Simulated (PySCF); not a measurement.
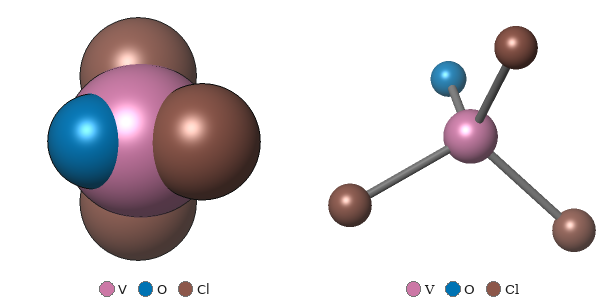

Two views of one molecule.

The species is neutral and a spin singlet. Computed geometry: B3LYP/def2-SVP optimisation.

Describe the molecule.

Formula VCl₃O. This geometry has C3v symmetry. Coordination: 1 V tetrahedral.

The search tried a few shapes and spins; others may lie lower.

Timing: the calculation behind this (5 atoms in its input) took 52 s (wall time) on 4 threads (processor not recorded).
